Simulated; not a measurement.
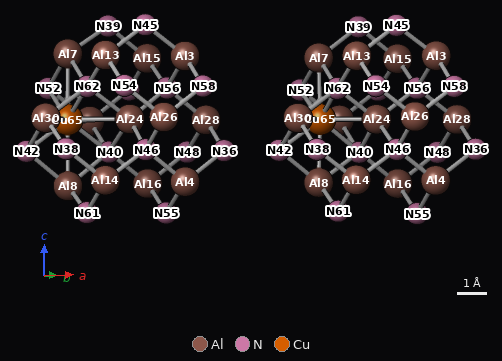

Two geometries of a defect cell of composition Al₃₂N₃₂Cu, drawn at one scale. One is the start of a relaxation, the other its converged end. Style: ball-and-stick. Shown: the atoms within 4.2 Å of the atom that moves most (axes of the cell of the calculation (origin shifted)), from a free direction.

These are results of DFT, PBEsol, PAW, plane waves, not measurements. Settings: plane-wave cutoff 420 eV; k-point mesh 1 × 1 × 1; mesh shifted by (0.25, 0.25, 0.25); collinear spin; atoms relaxed in a fixed cell; force threshold 0.03 eV/Å; at most 80 steps.

Question: Which geometry has the lower energy?

Answer: The left one is the relaxed one. The atoms of the start lie slightly off their symmetric places, so part of the fall in energy undoes that. Over 7 geometry steps the energy falls by 2.589 eV per cell of the calculation. Largest force component: 5.1 eV/Å at the start, 0.012 eV/Å at the end. The largest move is that of an Al atom, 0.16 Å along +a. By element the largest moves are Al 0.16 Å, N 0.09 Å, Cu 0.07 Å. The cell stays as it was. Some distances before and after: Al–Cu 2.118 → 2.325 Å, Al–Cu 2.142 → 2.325 Å, Al–Cu 2.172 → 2.326 Å, Al–N 1.850 → 1.991 Å. Among the angles between lasting bonds that change: N–Al–N 108.0° → 115.6°, N–Al–Cu 127.1° → 121.8°, Al–N–Al 106.1° → 110.7°. Cost: 9 s on 1 × NVIDIA GB300 Max-Q with 8 threads of Arm Neoverse-V2, peak memory 1.8 GiB.
